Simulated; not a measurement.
**Molecular dynamics, with input and output: SiNH₄Cl (part 1 of 3)**

The run: molecular dynamics of SiNH₄Cl. Method and program: RKS PBE0-D4/def2-SVP.

It belongs to a series of runs on one base structure; here: dynamics from the highest image of the converged band. Figures and captions count atoms from 1; the log counts them from 0 in places.

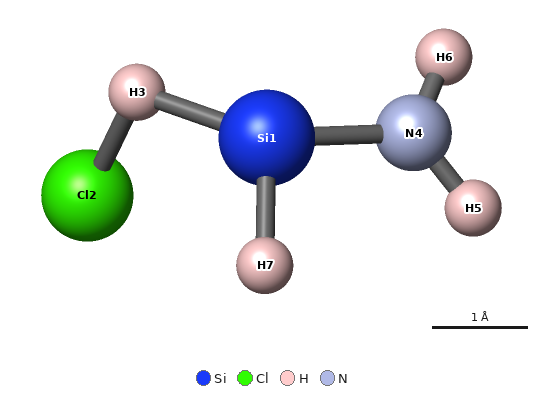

**Figure 1.** The starting structure (ball-and-stick view, seen at a tilt; atoms are numbered from 1 in the order of the input). Bond lengths as drawn: Cl–H 1.58 Å, H–N 1.01 Å, H–Si 1.50 to 1.65 Å and N–Si 1.70 Å.

Results in brief

```tsv
quantity	value
outcome	finished
mean temperature over the second half	2532 K
trajectory	200 steps, 100 fs
ensemble	nve
temperature in the input	300.0 K
time step	0.5 fs
potential energy (last step)	−21939.5939 eV
mean-field energy (last step)	−21939.4864 eV
largest force (length of the vector) (last step)	3.785 eV/Å
hardware	1 thread of Arm Neoverse V2, 24 GiB of memory available, shared host
wall time	5.7 min
peak memory	0.12 GiB
```

Remarks

So short a trajectory is not equilibrated.

Input file
```yaml
crystal:
  periodic: [false, false, false]
  atoms:
    - { symbol: Si, position_ang: [0.2188, 0.064379, -0.529751] }
    - { symbol: Cl, position_ang: [1.195584, -0.091338, 1.965816] }
    - { symbol: H, position_ang: [1.555705, 0.081175, 0.438884] }
    - { symbol: "N", position_ang: [-0.805578, 1.410757, -0.707185] }
    - { symbol: H, position_ang: [-1.808038, 1.392857, -0.552627] }
    - { symbol: H, position_ang: [-0.449002, 2.351367, -0.832942] }
    - { symbol: H, position_ang: [-0.739171, -1.079696, -0.369495] }
basis:
  gaussian: { orbitals: def2-SVP }
hamiltonian:
  xc: pbe0
  dispersion: d4
md:
  timestep: 0.5
  n_steps: 200
  ensemble: nve
  temperature: 300.0
  initial_velocities: maxwell_boltzmann
  seed: 8801
```

Launch command:
```bash
dft run input.yaml --threads 1 --pin off --max-ram 2048MiB --backend cpu --events-out ev --progress --plain --runs-dir out
```

Output
```
Engine: dft, aarch64-unknown-linux-gnu
Functional definition: PBE0
  parameter a = 0.25
  parameter kappa = 0.804
  parameter beta = 0.06672455060314922
  exchange = (1 - a)*pbe_x(kappa = kappa, mu = beta*pi^2/3) + a*exact_x
  correlation = pbe_c(beta = beta)
724 factors; integrals over basis functions are off by at most 4.9e-4 eV
mean field evaluation 1: about -21933.1960 eV, gradient 4.8e1 eV
mean field evaluation 2: about -21922.5250 eV, gradient 7.9e1 eV
mean field evaluation 4: about -21937.8152 eV, gradient 4.8e0 eV
mean field evaluation 8: about -21937.9014 eV, gradient 4.6e-2 eV
mean field evaluation 16: about -21937.9014 eV, gradient 1.6e-5 eV
mean field -21937.90136388 eV, -806.2030050788 hartree, gradient 1.6e-5 eV, S^2 0.000000; 0 other end points of the search recorded, 0 dependent functions left out
the calculation of the forces begins
reference -21937.90138619 eV, -806.2030058989 hartree; 21, 21 occupied and 49, 49 virtual orbitals, 724 factors
md step     0: t =     0.00 fs  T =   300.0 K  F+E_penalty+E_count = -21938.01130643 eV  E_kin = 0.193890 eV  conserved = -21937.81741644 eV  (25 SCF iters)
these checks for a lower state are left out or cut short: starts, cluster_reference, orbital_swaps, neighbouring_geometries, increment
724 factors; integrals over basis functions are off by at most 4.9e-4 eV
mean field -21937.89750795 eV, -806.2028633763 hartree, gradient 8.6e-5 eV, S^2 0.000000; 0 other end points of the search recorded, 0 dependent functions left out
the calculation of the forces begins
reference -21937.89753037 eV, -806.2028642000 hartree; 21, 21 occupied and 49, 49 virtual orbitals, 724 factors
md step     1: t =     0.50 fs  T =   294.2 K  F+E_penalty+E_count = -21938.00750079 eV  E_kin = 0.190171 eV  conserved = -21937.81732976 eV  (27 SCF iters)
[... from here on the SCF iterations and repeated set-up lines of each step are left out, up to the last step ...]
md step     2: t =     1.00 fs  T =   278.8 K  F+E_penalty+E_count = -21937.99732239 eV  E_kin = 0.180187 eV  conserved = -21937.81713528 eV  (27 SCF iters)
md step     3: t =     1.50 fs  T =   258.2 K  F+E_penalty+E_count = -21937.98377469 eV  E_kin = 0.166858 eV  conserved = -21937.81691651 eV  (26 SCF iters)
md step     4: t =     2.00 fs  T =   237.6 K  F+E_penalty+E_count = -21937.97028554 eV  E_kin = 0.153539 eV  conserved = -21937.81674676 eV  (25 SCF iters)
md step     5: t =     2.50 fs  T =   221.1 K  F+E_penalty+E_count = -21937.95953871 eV  E_kin = 0.142868 eV  conserved = -21937.81667079 eV  (24 SCF iters)
md step     6: t =     3.00 fs  T =   210.5 K  F+E_penalty+E_count = -21937.95272838 eV  E_kin = 0.136025 eV  conserved = -21937.81670366 eV  (24 SCF iters)
md step     7: t =     3.50 fs  T =   205.0 K  F+E_penalty+E_count = -21937.94931337 eV  E_kin = 0.132483 eV  conserved = -21937.81682995 eV  (24 SCF iters)
md step     8: t =     4.00 fs  T =   201.6 K  F+E_penalty+E_count = -21937.94727944 eV  E_kin = 0.130275 eV  conserved = -21937.81700394 eV  (24 SCF iters)
md step     9: t =     4.50 fs  T =   196.1 K  F+E_penalty+E_count = -21937.94388830 eV  E_kin = 0.126733 eV  conserved = -21937.81715485 eV  (24 SCF iters)
md step    10: t =     5.00 fs  T =   185.1 K  F+E_penalty+E_count = -21937.93681038 eV  E_kin = 0.119606 eV  conserved = -21937.81720439 eV  (26 SCF iters)
md step    11: t =     5.50 fs  T =   167.5 K  F+E_penalty+E_count = -21937.92533565 eV  E_kin = 0.108232 eV  conserved = -21937.81710358 eV  (27 SCF iters)
md step    12: t =     6.00 fs  T =   145.8 K  F+E_penalty+E_count = -21937.91108463 eV  E_kin = 0.094208 eV  conserved = -21937.81687618 eV  (24 SCF iters)
md step    13: t =     6.50 fs  T =   125.3 K  F+E_penalty+E_count = -21937.89758341 eV  E_kin = 0.080951 eV  conserved = -21937.81663238 eV  (24 SCF iters)
md step    14: t =     7.00 fs  T =   111.5 K  F+E_penalty+E_count = -21937.88856146 eV  E_kin = 0.072047 eV  conserved = -21937.81651477 eV  (25 SCF iters)
md step    15: t =     7.50 fs  T =   107.1 K  F+E_penalty+E_count = -21937.88581066 eV  E_kin = 0.069212 eV  conserved = -21937.81659858 eV  (24 SCF iters)
md step    16: t =     8.00 fs  T =   110.2 K  F+E_penalty+E_count = -21937.88806243 eV  E_kin = 0.071229 eV  conserved = -21937.81683293 eV  (24 SCF iters)
md step    17: t =     8.50 fs  T =   115.5 K  F+E_penalty+E_count = -21937.89173627 eV  E_kin = 0.074655 eV  conserved = -21937.81708097 eV  (25 SCF iters)
md step    18: t =     9.00 fs  T =   117.2 K  F+E_penalty+E_count = -21937.89298296 eV  E_kin = 0.075765 eV  conserved = -21937.81721844 eV  (26 SCF iters)
md step    19: t =     9.50 fs  T =   112.0 K  F+E_penalty+E_count = -21937.88958575 eV  E_kin = 0.072383 eV  conserved = -21937.81720294 eV  (26 SCF iters)
md step    20: t =    10.00 fs  T =   100.0 K  F+E_penalty+E_count = -21937.88168221 eV  E_kin = 0.064613 eV  conserved = -21937.81706957 eV  (27 SCF iters)
md step    21: t =    10.50 fs  T =    84.2 K  F+E_penalty+E_count = -21937.87127933 eV  E_kin = 0.054388 eV  conserved = -21937.81689143 eV  (24 SCF iters)
md step    22: t =    11.00 fs  T =    68.7 K  F+E_penalty+E_count = -21937.86114491 eV  E_kin = 0.044407 eV  conserved = -21937.81673833 eV  (24 SCF iters)
md step    23: t =    11.50 fs  T =    57.3 K  F+E_penalty+E_count = -21937.85369677 eV  E_kin = 0.037039 eV  conserved = -21937.81665747 eV  (25 SCF iters)
md step    24: t =    12.00 fs  T =    51.9 K  F+E_penalty+E_count = -21937.85023201 eV  E_kin = 0.033564 eV  conserved = -21937.81666816 eV  (24 SCF iters)
md step    25: t =    12.50 fs  T =    52.4 K  F+E_penalty+E_count = -21937.85060349 eV  E_kin = 0.033841 eV  conserved = -21937.81676298 eV  (24 SCF iters)
md step    26: t =    13.00 fs  T =    56.4 K  F+E_penalty+E_count = -21937.85334218 eV  E_kin = 0.036434 eV  conserved = -21937.81690859 eV  (24 SCF iters)
md step    27: t =    13.50 fs  T =    60.6 K  F+E_penalty+E_count = -21937.85620695 eV  E_kin = 0.039159 eV  conserved = -21937.81704815 eV  (24 SCF iters)
md step    28: t =    14.00 fs  T =    61.9 K  F+E_penalty+E_count = -21937.85710132 eV  E_kin = 0.039989 eV  conserved = -21937.81711259 eV  (24 SCF iters)
md step    29: t =    14.50 fs  T =    58.9 K  F+E_penalty+E_count = -21937.85514833 eV  E_kin = 0.038099 eV  conserved = -21937.81704946 eV  (23 SCF iters)
md step    30: t =    15.00 fs  T =    53.5 K  F+E_penalty+E_count = -21937.85146356 eV  E_kin = 0.034602 eV  conserved = -21937.81686183 eV  (23 SCF iters)
md step    31: t =    15.50 fs  T =    50.1 K  F+E_penalty+E_count = -21937.84903203 eV  E_kin = 0.032398 eV  conserved = -21937.81663404 eV  (23 SCF iters)
md step    32: t =    16.00 fs  T =    54.0 K  F+E_penalty+E_count = -21937.85138094 eV  E_kin = 0.034883 eV  conserved = -21937.81649811 eV  (23 SCF iters)
md step    33: t =    16.50 fs  T =    68.1 K  F+E_penalty+E_count = -21937.86058113 eV  E_kin = 0.044033 eV  conserved = -21937.81654764 eV  (24 SCF iters)
md step    34: t =    17.00 fs  T =    91.4 K  F+E_penalty+E_count = -21937.87585758 eV  E_kin = 0.059093 eV  conserved = -21937.81676437 eV  (24 SCF iters)
md step    35: t =    17.50 fs  T =   118.9 K  F+E_penalty+E_count = -21937.89386678 eV  E_kin = 0.076836 eV  conserved = -21937.81703039 eV  (25 SCF iters)
md step    36: t =    18.00 fs  T =   144.3 K  F+E_penalty+E_count = -21937.91046226 eV  E_kin = 0.093248 eV  conserved = -21937.81721450 eV  (27 SCF iters)
md step    37: t =    18.50 fs  T =   163.2 K  F+E_penalty+E_count = -21937.92269556 eV  E_kin = 0.105444 eV  conserved = -21937.81725109 eV  (26 SCF iters)
md step    38: t =    19.00 fs  T =   174.4 K  F+E_penalty+E_count = -21937.92986894 eV  E_kin = 0.112712 eV  conserved = -21937.81715671 eV  (25 SCF iters)
md step    39: t =    19.50 fs  T =   180.0 K  F+E_penalty+E_count = -21937.93334344 eV  E_kin = 0.116347 eV  conserved = -21937.81699610 eV  (26 SCF iters)
md step    40: t =    20.00 fs  T =   183.7 K  F+E_penalty+E_count = -21937.93556472 eV  E_kin = 0.118723 eV  conserved = -21937.81684173 eV  (26 SCF iters)
md step    41: t =    20.50 fs  T =   189.1 K  F+E_penalty+E_count = -21937.93893220 eV  E_kin = 0.122186 eV  conserved = -21937.81674654 eV  (27 SCF iters)
md step    42: t =    21.00 fs  T =   198.3 K  F+E_penalty+E_count = -21937.94493127 eV  E_kin = 0.128193 eV  conserved = -21937.81673813 eV  (27 SCF iters)
md step    43: t =    21.50 fs  T =   211.8 K  F+E_penalty+E_count = -21937.95367386 eV  E_kin = 0.136856 eV  conserved = -21937.81681813 eV  (26 SCF iters)
md step    44: t =    22.00 fs  T =   227.3 K  F+E_penalty+E_count = -21937.96386873 eV  E_kin = 0.146906 eV  conserved = -21937.81696252 eV  (26 SCF iters)
md step    45: t =    22.50 fs  T =   241.5 K  F+E_penalty+E_count = -21937.97321611 eV  E_kin = 0.156094 eV  conserved = -21937.81712245 eV  (26 SCF iters)
md step    46: t =    23.00 fs  T =   250.6 K  F+E_penalty+E_count = -21937.97920209 eV  E_kin = 0.161972 eV  conserved = -21937.81722976 eV  (26 SCF iters)
md step    47: t =    23.50 fs  T =   252.1 K  F+E_penalty+E_count = -21937.98016295 eV  E_kin = 0.162941 eV  conserved = -21937.81722169 eV  (26 SCF iters)
md step    48: t =    24.00 fs  T =   246.3 K  F+E_penalty+E_count = -21937.97624023 eV  E_kin = 0.159163 eV  conserved = -21937.81707718 eV  (29 SCF iters)
md step    49: t =    24.50 fs  T =   236.4 K  F+E_penalty+E_count = -21937.96964855 eV  E_kin = 0.152797 eV  conserved = -21937.81685197 eV  (29 SCF iters)
md step    50: t =    25.00 fs  T =   227.6 K  F+E_penalty+E_count = -21937.96378941 eV  E_kin = 0.147123 eV  conserved = -21937.81666622 eV  (29 SCF iters)
md step    51: t =    25.50 fs  T =   224.1 K  F+E_penalty+E_count = -21937.96143969 eV  E_kin = 0.144808 eV  conserved = -21937.81663150 eV  (29 SCF iters)
md step    52: t =    26.00 fs  T =   226.4 K  F+E_penalty+E_count = -21937.96310670 eV  E_kin = 0.146341 eV  conserved = -21937.81676603 eV  (28 SCF iters)
md step    53: t =    26.50 fs  T =   231.8 K  F+E_penalty+E_count = -21937.96676983 eV  E_kin = 0.149791 eV  conserved = -21937.81697898 eV  (28 SCF iters)
md step    54: t =    27.00 fs  T =   235.3 K  F+E_penalty+E_count = -21937.96922457 eV  E_kin = 0.152083 eV  conserved = -21937.81714182 eV  (29 SCF iters)
md step    55: t =    27.50 fs  T =   233.4 K  F+E_penalty+E_count = -21937.96800495 eV  E_kin = 0.150829 eV  conserved = -21937.81717580 eV  (29 SCF iters)
md step    56: t =    28.00 fs  T =   225.2 K  F+E_penalty+E_count = -21937.96260019 eV  E_kin = 0.145516 eV  conserved = -21937.81708439 eV  (29 SCF iters)
md step    57: t =    28.50 fs  T =   212.8 K  F+E_penalty+E_count = -21937.95444634 eV  E_kin = 0.137520 eV  conserved = -21937.81692629 eV  (29 SCF iters)
md step    58: t =    29.00 fs  T =   200.0 K  F+E_penalty+E_count = -21937.94604545 eV  E_kin = 0.129273 eV  conserved = -21937.81677267 eV  (29 SCF iters)
md step    59: t =    29.50 fs  T =   190.6 K  F+E_penalty+E_count = -21937.93986141 eV  E_kin = 0.123186 eV  conserved = -21937.81667590 eV  (26 SCF iters)
md step    60: t =    30.00 fs  T =   186.9 K  F+E_penalty+E_count = -21937.93746594 eV  E_kin = 0.120803 eV  conserved = -21937.81666269 eV  (26 SCF iters)
md step    61: t =    30.50 fs  T =   189.3 K  F+E_penalty+E_count = -21937.93909455 eV  E_kin = 0.122360 eV  conserved = -21937.81673435 eV  (26 SCF iters)
md step    62: t =    31.00 fs  T =   196.1 K  F+E_penalty+E_count = -21937.94361874 eV  E_kin = 0.126750 eV  conserved = -21937.81686921 eV  (24 SCF iters)
md step    63: t =    31.50 fs  T =   204.1 K  F+E_penalty+E_count = -21937.94891065 eV  E_kin = 0.131889 eV  conserved = -21937.81702183 eV  (30 SCF iters)
md step    64: t =    32.00 fs  T =   209.6 K  F+E_penalty+E_count = -21937.95258865 eV  E_kin = 0.135461 eV  conserved = -21937.81712768 eV  (30 SCF iters)
md step    65: t =    32.50 fs  T =   210.3 K  F+E_penalty+E_count = -21937.95304040 eV  E_kin = 0.135917 eV  conserved = -21937.81712314 eV  (30 SCF iters)
md step    66: t =    33.00 fs  T =   206.4 K  F+E_penalty+E_count = -21937.95039231 eV  E_kin = 0.133410 eV  conserved = -21937.81698267 eV  (30 SCF iters)
md step    67: t =    33.50 fs  T =   201.3 K  F+E_penalty+E_count = -21937.94685863 eV  E_kin = 0.130106 eV  conserved = -21937.81675261 eV  (29 SCF iters)
md step    68: t =    34.00 fs  T =   200.3 K  F+E_penalty+E_count = -21937.94598471 eV  E_kin = 0.129438 eV  conserved = -21937.81654660 eV  (26 SCF iters)
md step    69: t =    34.50 fs  T =   208.0 K  F+E_penalty+E_count = -21937.95092050 eV  E_kin = 0.134443 eV  conserved = -21937.81647749 eV  (24 SCF iters)
md step    70: t =    35.00 fs  T =   226.2 K  F+E_penalty+E_count = -21937.96273741 eV  E_kin = 0.146165 eV  conserved = -21937.81657279 eV  (26 SCF iters)
md step    71: t =    35.50 fs  T =   252.6 K  F+E_penalty+E_count = -21937.98001134 eV  E_kin = 0.163256 eV  conserved = -21937.81675534 eV  (26 SCF iters)
md step    72: t =    36.00 fs  T =   283.3 K  F+E_penalty+E_count = -21937.99997126 eV  E_kin = 0.183067 eV  conserved = -21937.81690460 eV  (29 SCF iters)
md step    73: t =    36.50 fs  T =   314.6 K  F+E_penalty+E_count = -21938.02029907 eV  E_kin = 0.203355 eV  conserved = -21937.81694407 eV  (31 SCF iters)
md step    74: t =    37.00 fs  T =   345.7 K  F+E_penalty+E_count = -21938.04032363 eV  E_kin = 0.223450 eV  conserved = -21937.81687383 eV  (31 SCF iters)
md step    75: t =    37.50 fs  T =   378.1 K  F+E_penalty+E_count = -21938.06108175 eV  E_kin = 0.244337 eV  conserved = -21937.81674514 eV  (31 SCF iters)
md step    76: t =    38.00 fs  T =   414.6 K  F+E_penalty+E_count = -21938.08457526 eV  E_kin = 0.267957 eV  conserved = -21937.81661809 eV  (31 SCF iters, 3 dispersion substeps)
md step    77: t =    38.50 fs  T =   458.5 K  F+E_penalty+E_count = -21938.11285029 eV  E_kin = 0.296316 eV  conserved = -21937.81653435 eV  (29 SCF iters, 3 dispersion substeps)
md step    78: t =    39.00 fs  T =   511.8 K  F+E_penalty+E_count = -21938.14731423 eV  E_kin = 0.330800 eV  conserved = -21937.81651395 eV  (29 SCF iters, 3 dispersion substeps)
md step    79: t =    39.50 fs  T =   575.3 K  F+E_penalty+E_count = -21938.18839958 eV  E_kin = 0.371841 eV  conserved = -21937.81655908 eV  (29 SCF iters, 3 dispersion substeps)
md step    80: t =    40.00 fs  T =   648.1 K  F+E_penalty+E_count = -21938.23553773 eV  E_kin = 0.418884 eV  conserved = -21937.81665355 eV  (26 SCF iters, 3 dispersion substeps)
md step    81: t =    40.50 fs  T =   728.2 K  F+E_penalty+E_count = -21938.28742841 eV  E_kin = 0.470665 eV  conserved = -21937.81676358 eV  (29 SCF iters, 3 dispersion substeps)
md step    82: t =    41.00 fs  T =   813.5 K  F+E_penalty+E_count = -21938.34260418 eV  E_kin = 0.525765 eV  conserved = -21937.81683938 eV  (29 SCF iters, 3 dispersion substeps)
md step    83: t =    41.50 fs  T =   902.7 K  F+E_penalty+E_count = -21938.40021802 eV  E_kin = 0.583384 eV  conserved = -21937.81683361 eV  (28 SCF iters, 3 dispersion substeps)
md step    84: t =    42.00 fs  T =   996.5 K  F+E_penalty+E_count = -21938.46075094 eV  E_kin = 0.644016 eV  conserved = -21937.81673451 eV  (27 SCF iters, 3 dispersion substeps)
md step    85: t =    42.50 fs  T =  1097.8 K  F+E_penalty+E_count = -21938.52613494 eV  E_kin = 0.709540 eV  conserved = -21937.81659519 eV  (27 SCF iters, 3 dispersion substeps)
md step    86: t =    43.00 fs  T =  1210.5 K  F+E_penalty+E_count = -21938.59889803 eV  E_kin = 0.782377 eV  conserved = -21937.81652065 eV  (27 SCF iters, 3 dispersion substeps)
md step    87: t =    43.50 fs  T =  1336.8 K  F+E_penalty+E_count = -21938.68056276 eV  E_kin = 0.863960 eV  conserved = -21937.81660258 eV  (29 SCF iters, 3 dispersion substeps)
md step    88: t =    44.00 fs  T =  1475.2 K  F+E_penalty+E_count = -21938.77028025 eV  E_kin = 0.953434 eV  conserved = -21937.81684625 eV  (28 SCF iters, 3 dispersion substeps)
md step    89: t =    44.50 fs  T =  1620.9 K  F+E_penalty+E_count = -21938.86475647 eV  E_kin = 1.047591 eV  conserved = -21937.81716533 eV  (28 SCF iters, 3 dispersion substeps)
md step    90: t =    45.00 fs  T =  1767.2 K  F+E_penalty+E_count = -21938.95956540 eV  E_kin = 1.142128 eV  conserved = -21937.81743743 eV  (28 SCF iters, 3 dispersion substeps)
md step    91: t =    45.50 fs  T =  1908.3 K  F+E_penalty+E_count = -21939.05091255 eV  E_kin = 1.233311 eV  conserved = -21937.81760196 eV  (28 SCF iters, 3 dispersion substeps)
md step    92: t =    46.00 fs  T =  2040.8 K  F+E_penalty+E_count = -21939.13662270 eV  E_kin = 1.318951 eV  conserved = -21937.81767171 eV  (28 SCF iters, 3 dispersion substeps)
md step    93: t =    46.50 fs  T =  2163.6 K  F+E_penalty+E_count = -21939.21600771 eV  E_kin = 1.398309 eV  conserved = -21937.81769904 eV  (28 SCF iters, 3 dispersion substeps)
md step    94: t =    47.00 fs  T =  2276.5 K  F+E_penalty+E_count = -21939.28906715 eV  E_kin = 1.471326 eV  conserved = -21937.81774136 eV  (28 SCF iters, 3 dispersion substeps)
md step    95: t =    47.50 fs  T =  2379.4 K  F+E_penalty+E_count = -21939.35565424 eV  E_kin = 1.537830 eV  conserved = -21937.81782374 eV  (28 SCF iters, 3 dispersion substeps)
md step    96: t =    48.00 fs  T =  2471.1 K  F+E_penalty+E_count = -21939.41502795 eV  E_kin = 1.597080 eV  conserved = -21937.81794761 eV  (28 SCF iters, 3 dispersion substeps)
md step    97: t =    48.50 fs  T =  2549.4 K  F+E_penalty+E_count = -21939.46578086 eV  E_kin = 1.647681 eV  conserved = -21937.81809992 eV  (28 SCF iters, 3 dispersion substeps)
md step    98: t =    49.00 fs  T =  2611.4 K  F+E_penalty+E_count = -21939.50602116 eV  E_kin = 1.687763 eV  conserved = -21937.81825803 eV  (28 SCF iters, 3 dispersion substeps)
md step    99: t =    49.50 fs  T =  2654.1 K  F+E_penalty+E_count = -21939.53372898 eV  E_kin = 1.715341 eV  conserved = -21937.81838771 eV  (26 SCF iters, 3 dispersion substeps)
md step   100: t =    50.00 fs  T =  2675.0 K  F+E_penalty+E_count = -21939.54729391 eV  E_kin = 1.728847 eV  conserved = -21937.81844694 eV  (28 SCF iters, 3 dispersion substeps)
md step   101: t =    50.50 fs  T =  2673.3 K  F+E_penalty+E_count = -21939.54616998 eV  E_kin = 1.727772 eV  conserved = -21937.81839837 eV  (28 SCF iters, 3 dispersion substeps)
md step   102: t =    51.00 fs  T =  2650.8 K  F+E_penalty+E_count = -21939.53142075 eV  E_kin = 1.713184 eV  conserved = -21937.81823673 eV  (27 SCF iters, 3 dispersion substeps)
md step   103: t =    51.50 fs  T =  2611.4 K  F+E_penalty+E_count = -21939.50575790 eV  E_kin = 1.687748 eV  conserved = -21937.81801007 eV  (28 SCF iters, 3 dispersion substeps)
md step   104: t =    52.00 fs  T =  2560.7 K  F+E_penalty+E_count = -21939.47278499 eV  E_kin = 1.654978 eV  conserved = -21937.81780728 eV  (28 SCF iters, 3 dispersion substeps)
md step   105: t =    52.50 fs  T =  2503.4 K  F+E_penalty+E_count = -21939.43566911 eV  E_kin = 1.617967 eV  conserved = -21937.81770210 eV  (27 SCF iters, 3 dispersion substeps)
```
